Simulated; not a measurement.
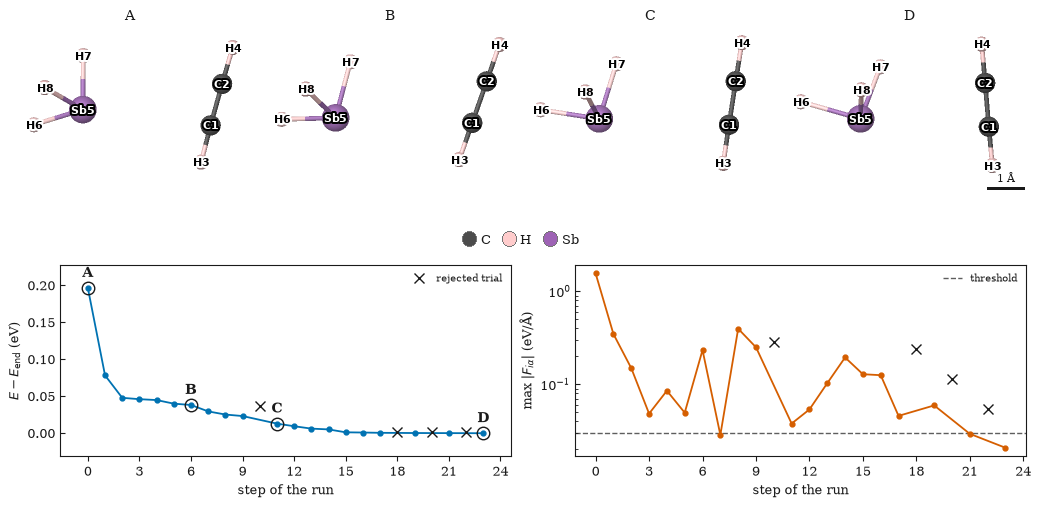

Frames of a relaxation of C2H5Sb (coarse preliminary run), marked on the history of the run. The picture is a ball-and-stick view, seen at a tilt.

Theory: RKS PBE-D4/def2-SVP. Settings: force threshold 0.03 eV/Å; at most 250 steps.

Q: What happens along the run?

A: The energy falls by 0.197 eV in 19 accepted moves (23 points after the start). Largest force component: 1.6 eV/Å at the start, 0.021 eV/Å at the end. The line search rejected the trial steps at points 10, 18, 20, 22 of the run, counted from 0. The forces were under the threshold at step 7 (counted from 0), but the run went on from there. H8 moves most after the best rigid fit: 1.02 Å. Largest moves by element: H 1.02 Å, C 0.48 Å, Sb 0.42 Å. Near-neighbour distances that change, for instance: Sb5–H6 1.688 → 1.741 Å, Sb5–H7 1.681 → 1.733 Å, Sb5–H8 1.685 → 1.733 Å, C1–H3 1.052 → 1.082 Å. Bond angles that change, for instance: H6–Sb5–H8 87.4° → 90.5°. Cost: 14 s on 4 threads of Arm Neoverse V1, on a shared host. From step 0 to 6: H6 moves most (0.38 Å), energy −0.158 eV. From step 6 to 11: H8 moves most (0.54 Å), energy −0.025 eV. From step 11 to 23: H4 moves most (0.56 Å), energy −0.013 eV.

```
step  E − E(0), eV  largest force component, eV/Å      note
   0        0.0000                         1.5570          
   1       -0.1183                         0.3474          
   2       -0.1487                         0.1493          
   3       -0.1505                         0.0484          
   4       -0.1517                         0.0853          
   5       -0.1566                         0.0495          
   6       -0.1584                         0.2336          
   7       -0.1670                         0.0286          
   8       -0.1713                         0.3963          
   9       -0.1733                         0.2503          
  10       -0.1603                         0.2839  rejected
  11       -0.1836                         0.0379          
  12       -0.1871                         0.0537          
  13       -0.1904                         0.1028          
  14       -0.1914                         0.1946          
  15       -0.1954                         0.1285          
  16       -0.1956                         0.1254          
  17       -0.1960                         0.0458          
  18       -0.1953                         0.2402  rejected
  19       -0.1963                         0.0593          
  20       -0.1947                         0.1133  rejected
  21       -0.1964                         0.0294          
  22       -0.1954                         0.0538  rejected
  23       -0.1966                         0.0208
```

Limits of the set-up: the start holds two separate molecules, 3.6 Å apart at their closest, whose relative position is a soft coordinate.
